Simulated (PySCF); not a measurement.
# C₃H₈OSi: core binding energies at several levels of theory, part 2 of 4

PySCF 2.14.0. Atoms count from 0. The steps go on from the part before.

## Step 5: X-ray photoelectron lines: PBE0, X2C

Job settings and geometry (Å):

```
{"job": {"kind": "xps", "xc": "PBE0"}, "charge": 0, "multiplicity": 1}
C     -2.242045     0.112852     0.345289
C     -0.758859     0.116491     0.175251
C     -0.078763    -0.859747    -0.436453
O      1.257745    -0.918048    -0.624718
Si     2.387270     0.243624    -0.184959
H     -2.707286     0.992631    -0.130262
H     -2.528116     0.140806     1.410198
H     -2.695438    -0.786030    -0.099195
H     -0.210328     0.976002     0.582221
H     -0.588017    -1.736118    -0.854177
H      3.694005    -0.284595    -0.654992
H      2.077885     1.548288    -0.843057
H      2.399765     0.431996     1.296668
```

Level: delta-SCF UKS PBE0, pcX-2 on the ionised atom, pcseg-1 elsewhere, spin-free X2C.

Standard output:

```text
ground state, core basis on atom 0 (C), 145 functions
  cycle   1  E = -484.04287866  |g| = 5.55e-01
  cycle   2  E = -483.97632092  |g| = 8.16e-01
  cycle   3  E = -484.10385937  |g| = 9.82e-02
  cycle   4  E = -484.10542844  |g| = 4.89e-02
  cycle   5  E = -484.10600482  |g| = 1.26e-02
  cycle   6  E = -484.10604629  |g| = 2.76e-03
  cycle   7  E = -484.10604656  |g| = 1.93e-04
  E(ground) = -484.10591766 Eh
hole in C 1s of atom 0
  cycle   1  E = -472.88692524  |g| = 1.51e+00
  cycle   2  E = -472.57454675  |g| = 1.55e+00
  cycle   3  E = -473.39235082  |g| = 3.12e-01
  cycle   4  E = -473.40956721  |g| = 2.38e-01
  cycle   5  E = -473.43470830  |g| = 2.76e-02
  cycle   6  E = -473.43497021  |g| = 1.21e-02
  cycle   7  E = -473.43504108  |g| = 3.17e-03
  cycle   8  E = -473.43504797  |g| = 1.54e-03
  cycle   9  E = -473.43505023  |g| = 5.36e-04
  cycle  10  E = -473.43505048  |g| = 1.69e-04
  E(ion) = -473.43484896 Eh   <S^2> = 0.7627   hole on atom = 1.000   binding energy = 290.375 eV
ground state, core basis on atom 1 (C), 145 functions
  cycle   1  E = -484.10879456  |g| = 5.87e-02
  cycle   2  E = -484.10877158  |g| = 1.74e-02
  cycle   3  E = -484.10874055  |g| = 2.09e-02
  cycle   4  E = -484.10883856  |g| = 4.22e-03
  cycle   5  E = -484.10884325  |g| = 1.66e-04
  E(ground) = -484.10875353 Eh
hole in C 1s of atom 1
  cycle   1  E = -472.89216516  |g| = 1.52e+00
  cycle   2  E = -472.28455335  |g| = 1.80e+00
  cycle   3  E = -473.37981142  |g| = 4.54e-01
  cycle   4  E = -473.42647905  |g| = 3.13e-01
  cycle   5  E = -473.46364560  |g| = 4.78e-02
  cycle   6  E = -473.46446365  |g| = 1.58e-02
  cycle   7  E = -473.46460824  |g| = 4.18e-03
  cycle   8  E = -473.46463398  |g| = 2.03e-03
  cycle   9  E = -473.46464375  |g| = 1.16e-03
  cycle  10  E = -473.46464619  |g| = 4.24e-04
  E(ion) = -473.46455673 Eh   <S^2> = 0.7749   hole on atom = 1.000   binding energy = 289.643 eV
ground state, core basis on atom 2 (C), 145 functions
  cycle   1  E = -484.11019579  |g| = 6.18e-02
  cycle   2  E = -484.10998140  |g| = 3.78e-02
  cycle   3  E = -484.11007154  |g| = 3.23e-02
  cycle   4  E = -484.11032622  |g| = 5.72e-03
  cycle   5  E = -484.11033246  |g| = 4.33e-04
  E(ground) = -484.11021063 Eh
hole in C 1s of atom 2
  cycle   1  E = -472.83588359  |g| = 1.52e+00
  cycle   2  E = -472.12095521  |g| = 1.87e+00
  cycle   3  E = -473.34518449  |g| = 3.53e-01
  cycle   4  E = -473.38273598  |g| = 1.99e-01
  cycle   5  E = -473.40055764  |g| = 6.69e-02
  cycle   6  E = -473.40234158  |g| = 1.89e-02
  cycle   7  E = -473.40254211  |g| = 4.96e-03
  cycle   8  E = -473.40261578  |g| = 3.14e-03
  cycle   9  E = -473.40265496  |g| = 1.95e-03
  cycle  10  E = -473.40267149  |g| = 8.72e-04
  cycle  11  E = -473.40267205  |g| = 2.49e-04
  E(ion) = -473.40255901 Eh   <S^2> = 0.7911   hole on atom = 1.000   binding energy = 291.370 eV
ground state, core basis on atom 3 (O), 145 functions
  cycle   1  E = -484.13887639  |g| = 9.26e-02
  cycle   2  E = -484.13862595  |g| = 4.99e-02
  cycle   3  E = -484.13864314  |g| = 4.91e-02
  cycle   4  E = -484.13906087  |g| = 5.97e-03
  cycle   5  E = -484.13906889  |g| = 1.03e-03
  cycle   6  E = -484.13906969  |g| = 1.36e-04
  E(ground) = -484.13899193 Eh
hole in O 1s of atom 3
  cycle   1  E = -463.54611088  |g| = 2.24e+00
  cycle   2  E = -463.14590547  |g| = 2.15e+00
  cycle   3  E = -464.29063254  |g| = 4.48e-01
  cycle   4  E = -464.31772341  |g| = 3.40e-01
  cycle   5  E = -464.37743842  |g| = 3.59e-02
  cycle   6  E = -464.37787389  |g| = 9.48e-03
  cycle   7  E = -464.37791939  |g| = 1.91e-03
  cycle   8  E = -464.37792142  |g| = 3.99e-04
  E(ion) = -464.37792653 Eh   <S^2> = 0.7581   hole on atom = 1.000   binding energy = 537.726 eV
ground state, core basis on atom 4 (Si), 156 functions
  cycle   1  E = -484.17758000  |g| = 2.18e-01
  cycle   2  E = -484.17650943  |g| = 1.04e-01
  cycle   3  E = -484.17620217  |g| = 1.07e-01
  cycle   4  E = -484.17836888  |g| = 1.41e-02
  cycle   5  E = -484.17841367  |g| = 3.57e-03
  cycle   6  E = -484.17841662  |g| = 3.22e-04
  E(ground) = -484.17850902 Eh
hole in Si 1s of atom 4
  cycle   1  E = -415.29610944  |g| = 4.38e+00
  cycle   2  E = -415.24768433  |g| = 2.05e+00
  cycle   3  E = -415.93158372  |g| = 8.55e-01
  cycle   4  E = -416.33980313  |g| = 2.20e-01
  cycle   5  E = -416.34891912  |g| = 1.83e-01
  cycle   6  E = -416.36270867  |g| = 4.55e-02
  cycle   7  E = -416.36369004  |g| = 7.39e-03
  cycle   8  E = -416.36372798  |g| = 2.99e-03
  cycle   9  E = -416.36373533  |g| = 1.57e-03
  cycle  10  E = -416.36373735  |g| = 7.76e-04
  cycle  11  E = -416.36373926  |g| = 3.34e-04
  E(ion) = -416.36382137 Eh   <S^2> = 0.7519   hole on atom = 1.000   binding energy = 1845.332 eV
hole in Si 2p of atom 4
  cycle   1  E = -479.90806939  |g| = 1.22e+00
  cycle   2  E = -479.96845387  |g| = 8.97e-01
  cycle   3  E = -480.20647395  |g| = 2.07e-01
  cycle   4  E = -480.22314752  |g| = 9.73e-02
  cycle   5  E = -480.22626082  |g| = 3.73e-02
  cycle   6  E = -480.22686560  |g| = 1.10e-02
  cycle   7  E = -480.22692595  |g| = 2.45e-03
  cycle   8  E = -480.22692894  |g| = 7.06e-04
  cycle   9  E = -480.22692943  |g| = 2.02e-04
  E(ion) = -480.22702549 Eh   <S^2> = 0.7525   hole on atom = 1.002   binding energy = 107.525 eV
  2p3/2 = 107.278 eV   2p1/2 = 107.896 eV
```

Wall time 35 s (1 thread of Arm Neoverse V2, shared host); peak memory 0.64 GiB.

Binding energies by hole, beside the orbital energy of the ground state; the difference holds orbital relaxation and, for a density functional, its self-interaction error:

```csv
hole,stands for,environment,ΔSCF (eV; 2p as the shell's mean),−ε (eV),⟨S²⟩
C1s on C0,C0,allylic methyl carbon,290.37,278.3,0.763
C1s on C1,C1,β carbon of an enol-ether or enamine type C=C,289.64,278.2,0.775
C1s on C2,C2,alkene carbon bearing oxygen,291.37,279.8,0.791
O1s on O3,O3,"oxygen bonded to C, Si",537.73,523.5,0.758
Si1s on Si4,Si4,"silicon bonded to O, 3 H",1845.33,1807.3,0.752
Si2p on Si4,Si4,"silicon bonded to O, 3 H",107.48,100.2,0.752
```

With the spin-orbit splitting: Si4 2p3/2 107.28, 2p1/2 107.90 eV. The table gives each 2p level as the mean over the whole 2p shell (two parts 2p3/2, one part 2p1/2), which differs a little from the single hole in the log.

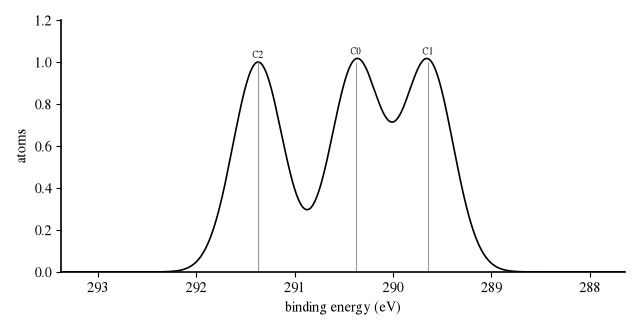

The C1s photoelectron lines, weighted by the number of atoms. Lines are broadened to a width of 0.60 eV (Gaussian).

## Step 6: Core holes by ΔSCF: PBE, X2C

Settings changed since step 5:

```diff
@@ -1,2 +1,2 @@
-{"job": {"kind": "xps", "xc": "PBE0"}, "charge": 0, "multiplicity": 1}
+{"job": {"kind": "xps", "xc": "PBE"}, "charge": 0, "multiplicity": 1}
 C     -2.242045     0.112852     0.345289
```

With the program's defaults for keys left out, this is: delta-SCF UKS PBE, pcX-2 on the ionised atom, pcseg-1 elsewhere, spin-free X2C.

Standard output:

```text
ground state, core basis on atom 0 (C), 145 functions
  cycle   1  E = -483.95981137  |g| = 6.90e-01
  cycle   2  E = -483.65647032  |g| = 1.39e+00
  cycle   3  E = -484.05304704  |g| = 2.19e-01
  cycle   4  E = -484.06102440  |g| = 1.14e-01
  cycle   5  E = -484.06407263  |g| = 4.23e-02
  cycle   6  E = -484.06452398  |g| = 8.39e-03
  cycle   7  E = -484.06454485  |g| = 6.89e-04
  cycle   8  E = -484.06454431  |g| = 3.25e-04
  E(ground) = -484.06436252 Eh
hole in C 1s of atom 0
  cycle   1  E = -472.85814676  |g| = 1.52e+00
  cycle   2  E = -471.88849680  |g| = 2.02e+00
  cycle   3  E = -473.25405296  |g| = 5.73e-01
  cycle   4  E = -473.24596683  |g| = 5.93e-01
  cycle   5  E = -473.40563888  |g| = 7.60e-02
  cycle   6  E = -473.40667993  |g| = 5.57e-02
  cycle   7  E = -473.40810205  |g| = 1.08e-02
  cycle   8  E = -473.40815793  |g| = 3.53e-03
  cycle   9  E = -473.40816481  |g| = 5.27e-04
  cycle  10  E = -473.40816425  |g| = 2.07e-04
  E(ion) = -473.40788098 Eh   <S^2> = 0.7603   hole on atom = 1.000   binding energy = 289.978 eV
ground state, core basis on atom 1 (C), 145 functions
  cycle   1  E = -484.06689517  |g| = 7.32e-02
  cycle   2  E = -484.06667057  |g| = 3.40e-02
  cycle   3  E = -484.06604056  |g| = 6.00e-02
  cycle   4  E = -484.06693147  |g| = 1.13e-02
  cycle   5  E = -484.06696177  |g| = 8.50e-04
  cycle   6  E = -484.06696255  |g| = 3.69e-04
  E(ground) = -484.06682514 Eh
hole in C 1s of atom 1
  cycle   1  E = -472.86473081  |g| = 1.53e+00
  cycle   2  E = -471.40234686  |g| = 2.32e+00
  cycle   3  E = -473.25353137  |g| = 6.69e-01
  cycle   4  E = -473.29542450  |g| = 6.01e-01
  cycle   5  E = -473.43466768  |g| = 8.16e-02
  cycle   6  E = -473.43727748  |g| = 2.24e-02
  cycle   7  E = -473.43744631  |g| = 1.20e-02
  cycle   8  E = -473.43752332  |g| = 2.20e-03
  cycle   9  E = -473.43752619  |g| = 8.19e-04
  cycle  10  E = -473.43752640  |g| = 3.32e-04
  E(ion) = -473.43738713 Eh   <S^2> = 0.7673   hole on atom = 1.000   binding energy = 289.242 eV
ground state, core basis on atom 2 (C), 145 functions
  cycle   1  E = -484.06815224  |g| = 7.66e-02
  cycle   2  E = -484.06725683  |g| = 6.50e-02
  cycle   3  E = -484.06714480  |g| = 6.69e-02
  cycle   4  E = -484.06827066  |g| = 1.90e-02
  cycle   5  E = -484.06834375  |g| = 1.54e-03
  cycle   6  E = -484.06834380  |g| = 3.67e-04
  E(ground) = -484.06816684 Eh
hole in C 1s of atom 2
  cycle   1  E = -472.81129356  |g| = 1.53e+00
  cycle   2  E = -470.69127020  |g| = 2.59e+00
  cycle   3  E = -473.22950385  |g| = 5.55e-01
  cycle   4  E = -473.19882329  |g| = 6.38e-01
  cycle   5  E = -473.37055490  |g| = 1.25e-01
  cycle   6  E = -473.37713858  |g| = 4.74e-02
  cycle   7  E = -473.37821354  |g| = 1.59e-02
  cycle   8  E = -473.37832917  |g| = 3.63e-03
  cycle   9  E = -473.37833668  |g| = 1.30e-03
  cycle  10  E = -473.37833852  |g| = 6.22e-04
  cycle  11  E = -473.37833952  |g| = 2.05e-04
  E(ion) = -473.37816574 Eh   <S^2> = 0.7724   hole on atom = 1.000   binding energy = 290.890 eV
ground state, core basis on atom 3 (O), 145 functions
  cycle   1  E = -484.09608457  |g| = 1.16e-01
  cycle   2  E = -484.09480313  |g| = 9.24e-02
  cycle   3  E = -484.09441828  |g| = 1.01e-01
  cycle   4  E = -484.09625334  |g| = 2.17e-02
  cycle   5  E = -484.09637420  |g| = 2.35e-03
  cycle   6  E = -484.09637558  |g| = 3.30e-04
  E(ground) = -484.09622081 Eh
hole in O 1s of atom 3
  cycle   1  E = -463.51099110  |g| = 2.26e+00
  cycle   2  E = -462.25656705  |g| = 2.67e+00
  cycle   3  E = -464.01624366  |g| = 7.89e-01
  cycle   4  E = -464.07545937  |g| = 6.95e-01
  cycle   5  E = -464.34155150  |g| = 9.17e-02
  cycle   6  E = -464.34420840  |g| = 3.04e-02
  cycle   7  E = -464.34462737  |g| = 8.94e-03
  cycle   8  E = -464.34466630  |g| = 1.29e-03
  cycle   9  E = -464.34466626  |g| = 4.53e-04
  E(ion) = -464.34462510 Eh   <S^2> = 0.7565   hole on atom = 1.000   binding energy = 537.468 eV
ground state, core basis on atom 4 (Si), 156 functions
  cycle   1  E = -484.13615630  |g| = 2.76e-01
  cycle   2  E = -484.13311321  |g| = 1.50e-01
  cycle   3  E = -484.12749068  |g| = 2.18e-01
  cycle   4  E = -484.13669240  |g| = 4.15e-02
  cycle   5  E = -484.13711713  |g| = 1.25e-02
  cycle   6  E = -484.13715328  |g| = 1.47e-03
  cycle   7  E = -484.13715427  |g| = 5.03e-04
  cycle   8  E = -484.13715400  |g| = 1.24e-04
  E(ground) = -484.13727155 Eh
hole in Si 1s of atom 4
  cycle   1  E = -415.28852196  |g| = 4.41e+00
  cycle   2  E = -414.01230006  |g| = 2.62e+00
  cycle   3  E = -413.60649424  |g| = 2.02e+00
  cycle   4  E = -416.18314967  |g| = 6.45e-01
  cycle   5  E = -416.20023623  |g| = 6.37e-01
  cycle   6  E = -416.33974068  |g| = 2.18e-01
  cycle   7  E = -416.36450680  |g| = 6.05e-02
  cycle   8  E = -416.36608622  |g| = 2.95e-02
  cycle   9  E = -416.36651358  |g| = 5.20e-03
  cycle  10  E = -416.36652713  |g| = 1.50e-03
  cycle  11  E = -416.36652823  |g| = 3.28e-04
  E(ion) = -416.36664233 Eh   <S^2> = 0.7514   hole on atom = 1.000   binding energy = 1844.133 eV
hole in Si 2p of atom 4
  cycle   1  E = -479.87586467  |g| = 1.23e+00
  cycle   2  E = -478.49698785  |g| = 1.63e+00
  cycle   3  E = -479.85093406  |g| = 7.66e-01
  cycle   4  E = -480.16108288  |g| = 2.62e-01
  cycle   5  E = -480.16110830  |g| = 2.91e-01
  cycle   6  E = -480.19598819  |g| = 6.73e-02
  cycle   7  E = -480.19830066  |g| = 2.79e-02
  cycle   8  E = -480.19865758  |g| = 8.47e-03
  cycle   9  E = -480.19869470  |g| = 1.61e-03
  cycle  10  E = -480.19869542  |g| = 4.58e-04
  E(ion) = -480.19882615 Eh   <S^2> = 0.7516   hole on atom = 1.002   binding energy = 107.171 eV
  2p3/2 = 106.911 eV   2p1/2 = 107.537 eV
```

It took 20 s on 1 thread of Arm Neoverse V2, shared host; peak memory 0.61 GiB.

Binding energies by hole, beside the orbital energy of the ground state; the difference holds orbital relaxation and, for a density functional, its self-interaction error:

```csv
hole,stands for,environment,ΔSCF (eV; 2p as the shell's mean),−ε (eV),⟨S²⟩
C1s on C0,C0,allylic methyl carbon,289.98,269.1,0.760
C1s on C1,C1,β carbon of an enol-ether or enamine type C=C,289.24,268.9,0.767
C1s on C2,C2,alkene carbon bearing oxygen,290.89,270.4,0.772
O1s on O3,O3,"oxygen bonded to C, Si",537.47,511.1,0.757
Si1s on Si4,Si4,"silicon bonded to O, 3 H",1844.13,1784.2,0.751
Si2p on Si4,Si4,"silicon bonded to O, 3 H",107.12,94.7,0.752
```

With the spin-orbit splitting: Si4 2p3/2 106.91, 2p1/2 107.54 eV. The table gives each 2p level as the mean over the whole 2p shell (two parts 2p3/2, one part 2p1/2), which differs a little from the single hole in the log.

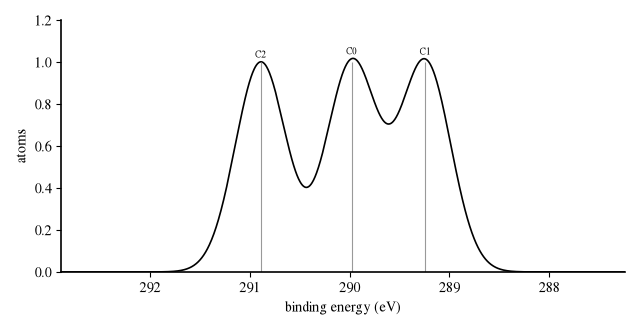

The C1s photoelectron lines, weighted by the number of atoms. Lines are broadened to a width of 0.60 eV (Gaussian).

## Step 7: Core holes by ΔSCF: HF, X2C

Settings changed since step 6:

```diff
@@ -1,2 +1,2 @@
-{"job": {"kind": "xps", "xc": "PBE"}, "charge": 0, "multiplicity": 1}
+{"job": {"kind": "xps", "xc": "HF"}, "charge": 0, "multiplicity": 1}
 C     -2.242045     0.112852     0.345289
```

Method: delta-SCF UKS HF, pcX-2 on the ionised atom, pcseg-1 elsewhere, spin-free X2C.

Standard output:

```text
ground state, core basis on atom 0 (C), 145 functions
  cycle   1  E = -482.57078583  |g| = 5.16e-01
  cycle   2  E = -482.63582104  |g| = 2.54e-01
  cycle   3  E = -482.64866035  |g| = 7.77e-02
  cycle   4  E = -482.65023741  |g| = 1.39e-02
  cycle   5  E = -482.65029995  |g| = 4.44e-03
  cycle   6  E = -482.65030634  |g| = 1.04e-03
  cycle   7  E = -482.65030706  |g| = 3.77e-04
  E(ground) = -482.65030706 Eh
hole in C 1s of atom 0
  cycle   1  E = -471.41737946  |g| = 1.49e+00
  cycle   2  E = -471.78118849  |g| = 7.37e-01
  cycle   3  E = -471.95878864  |g| = 1.06e-01
  cycle   4  E = -471.96357796  |g| = 2.99e-02
  cycle   5  E = -471.96417980  |g| = 1.65e-02
  cycle   6  E = -471.96465296  |g| = 9.29e-03
  cycle   7  E = -471.96484895  |g| = 4.09e-03
  cycle   8  E = -471.96488791  |g| = 1.99e-03
  cycle   9  E = -471.96489930  |g| = 1.39e-03
  cycle  10  E = -471.96490679  |g| = 1.24e-03
  cycle  11  E = -471.96491836  |g| = 1.05e-03
  cycle  12  E = -471.96493718  |g| = 6.43e-04
  cycle  13  E = -471.96494631  |g| = 1.65e-04
  E(ion) = -471.96494631 Eh   <S^2> = 0.7916   hole on atom = 1.000   binding energy = 290.763 eV
ground state, core basis on atom 1 (C), 145 functions
  cycle   1  E = -482.65424806  |g| = 2.75e-02
  cycle   2  E = -482.65433283  |g| = 4.27e-03
  cycle   3  E = -482.65433824  |g| = 1.92e-03
  cycle   4  E = -482.65433920  |g| = 4.36e-04
  E(ground) = -482.65433920 Eh
hole in C 1s of atom 1
  cycle   1  E = -471.42472929  |g| = 1.50e+00
  cycle   2  E = -471.73717752  |g| = 8.80e-01
  cycle   3  E = -471.99109765  |g| = 1.37e-01
  cycle   4  E = -471.99968346  |g| = 4.82e-02
  cycle   5  E = -472.00108537  |g| = 2.22e-02
  cycle   6  E = -472.00208152  |g| = 1.41e-02
  cycle   7  E = -472.00265504  |g| = 9.50e-03
  cycle   8  E = -472.00307912  |g| = 6.50e-03
  cycle   9  E = -472.00333790  |g| = 2.65e-03
  cycle  10  E = -472.00338358  |g| = 9.99e-04
  cycle  11  E = -472.00338697  |g| = 4.08e-04
  E(ion) = -472.00338697 Eh   <S^2> = 0.8563   hole on atom = 1.000   binding energy = 289.827 eV
ground state, core basis on atom 2 (C), 145 functions
  cycle   1  E = -482.65562237  |g| = 3.06e-02
  cycle   2  E = -482.65573748  |g| = 8.52e-03
  cycle   3  E = -482.65575221  |g| = 4.00e-03
  cycle   4  E = -482.65575611  |g| = 5.08e-04
  cycle   5  E = -482.65575622  |g| = 2.65e-04
  E(ground) = -482.65575622 Eh
hole in C 1s of atom 2
  cycle   1  E = -471.35728629  |g| = 1.49e+00
  cycle   2  E = -471.64967925  |g| = 9.13e-01
  cycle   3  E = -471.91952483  |g| = 1.37e-01
  cycle   4  E = -471.92915967  |g| = 4.04e-02
  cycle   5  E = -471.93078035  |g| = 2.46e-02
  cycle   6  E = -471.93254842  |g| = 1.83e-02
  cycle   7  E = -471.93433141  |g| = 1.52e-02
  cycle   8  E = -471.93563723  |g| = 1.18e-02
  cycle   9  E = -471.93706131  |g| = 6.37e-03
  cycle  10  E = -471.93724567  |g| = 1.78e-03
  cycle  11  E = -471.93725534  |g| = 6.90e-04
  cycle  12  E = -471.93725651  |g| = 3.21e-04
  E(ion) = -471.93725651 Eh   <S^2> = 1.0435   hole on atom = 1.000   binding energy = 291.665 eV
ground state, core basis on atom 3 (O), 145 functions
  cycle   1  E = -482.68761914  |g| = 4.00e-02
  cycle   2  E = -482.68778406  |g| = 9.69e-03
  cycle   3  E = -482.68779877  |g| = 5.74e-03
  cycle   4  E = -482.68780434  |g| = 7.34e-04
  cycle   5  E = -482.68780459  |g| = 2.81e-04
  E(ground) = -482.68780459 Eh
hole in O 1s of atom 3
  cycle   1  E = -462.10264645  |g| = 2.21e+00
  cycle   2  E = -462.61983505  |g| = 1.18e+00
  cycle   3  E = -462.92405189  |g| = 1.14e-01
  cycle   4  E = -462.92827911  |g| = 3.09e-02
  cycle   5  E = -462.92879443  |g| = 1.37e-02
  cycle   6  E = -462.92900532  |g| = 5.47e-03
  cycle   7  E = -462.92903969  |g| = 1.80e-03
  cycle   8  E = -462.92904536  |g| = 1.06e-03
  cycle   9  E = -462.92904912  |g| = 9.49e-04
  cycle  10  E = -462.92905345  |g| = 9.13e-04
  cycle  11  E = -462.92906138  |g| = 8.68e-04
  cycle  12  E = -462.92909016  |g| = 6.70e-04
  cycle  13  E = -462.92911744  |g| = 3.65e-04
  cycle  14  E = -462.92911963  |g| = 1.53e-04
  E(ion) = -462.92911963 Eh   <S^2> = 0.7822   hole on atom = 1.000   binding energy = 537.661 eV
ground state, core basis on atom 4 (Si), 156 functions
  cycle   1  E = -482.72495827  |g| = 8.45e-02
  cycle   2  E = -482.72534786  |g| = 3.13e-02
  cycle   3  E = -482.72549358  |g| = 1.19e-02
  cycle   4  E = -482.72552041  |g| = 1.04e-03
  cycle   5  E = -482.72552084  |g| = 4.33e-04
  E(ground) = -482.72552084 Eh
hole in Si 1s of atom 4
  cycle   1  E = -413.75522161  |g| = 4.31e+00
  cycle   2  E = -414.70123851  |g| = 9.91e-01
  cycle   3  E = -414.78970333  |g| = 9.35e-02
  cycle   4  E = -414.79176315  |g| = 3.94e-02
  cycle   5  E = -414.79238800  |g| = 8.57e-03
  cycle   6  E = -414.79244661  |g| = 3.46e-03
  cycle   7  E = -414.79246658  |g| = 1.81e-03
  cycle   8  E = -414.79247423  |g| = 7.72e-04
  cycle   9  E = -414.79247563  |g| = 3.67e-04
  E(ion) = -414.79247563 Eh   <S^2> = 0.7544   hole on atom = 1.000   binding energy = 1848.552 eV
hole in Si 2p of atom 4
  cycle   1  E = -478.47012163  |g| = 1.20e+00
  cycle   2  E = -478.75451707  |g| = 3.79e-01
  cycle   3  E = -478.77807062  |g| = 3.92e-02
  cycle   4  E = -478.77867228  |g| = 2.12e-02
  cycle   5  E = -478.77891169  |g| = 7.59e-03
  cycle   6  E = -478.77898345  |g| = 3.91e-03
  cycle   7  E = -478.77901490  |g| = 1.80e-03
  cycle   8  E = -478.77902224  |g| = 7.46e-04
  cycle   9  E = -478.77902332  |g| = 3.11e-04
  E(ion) = -478.77902332 Eh   <S^2> = 0.7580   hole on atom = 1.002   binding energy = 107.390 eV
  2p3/2 = 107.180 eV   2p1/2 = 107.775 eV
```

Run time: 22 s. Hardware: 1 thread of Arm Neoverse V2, shared host; peak memory 0.57 GiB.

Binding energies by hole, beside the orbital energy of the ground state; the difference holds orbital relaxation and, for a density functional, its self-interaction error:

```csv
hole,stands for,environment,ΔSCF (eV; 2p as the shell's mean),−ε (eV),⟨S²⟩
C1s on C0,C0,allylic methyl carbon,290.76,305.7,0.792
C1s on C1,C1,β carbon of an enol-ether or enamine type C=C,289.83 (doubtful),305.6,0.856
C1s on C2,C2,alkene carbon bearing oxygen,291.67 (doubtful),307.4,1.044
O1s on O3,O3,"oxygen bonded to C, Si",537.66,560.2,0.782
Si1s on Si4,Si4,"silicon bonded to O, 3 H",1848.55,1876.8,0.754
Si2p on Si4,Si4,"silicon bonded to O, 3 H",107.38,115.8,0.758
```

Doubtful: the ion did not converge, its hole moved, or its ⟨S²⟩ is well above 0.75.

With the spin-orbit splitting: Si4 2p3/2 107.18, 2p1/2 107.77 eV. The table gives each 2p level as the mean over the whole 2p shell (two parts 2p3/2, one part 2p1/2), which differs a little from the single hole in the log.

[end of part 2 of 4]
